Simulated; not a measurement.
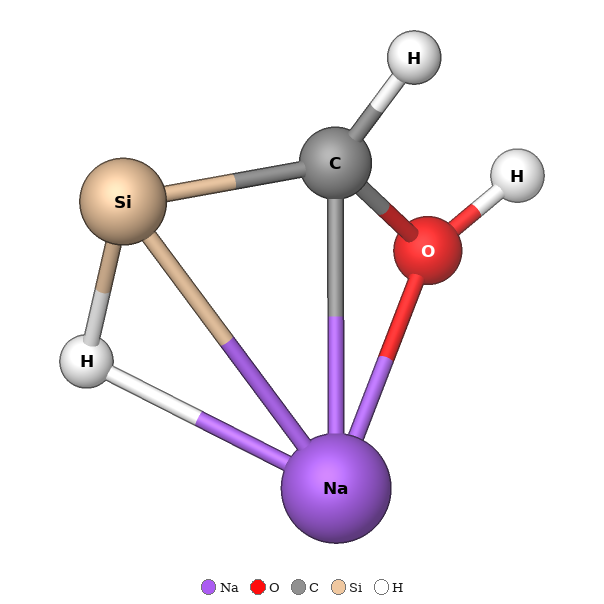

The geometry was computed by an optimisation with PBE0-D4/def2-TZVP. No frequency run is at hand to confirm it as a minimum. Method: RKS PBE0-D4/def2-TZVP.

What is the dispersion correction?

−12.2 kJ/mol.

Give the dipole moment at this level.

7.72 D.

The PBE0-D4/def2-TZVP run behind this (7 atoms in its input) needed 53 s (wall time) on 2 threads of Arm Neoverse V1. The host was shared, and the program was a development build.
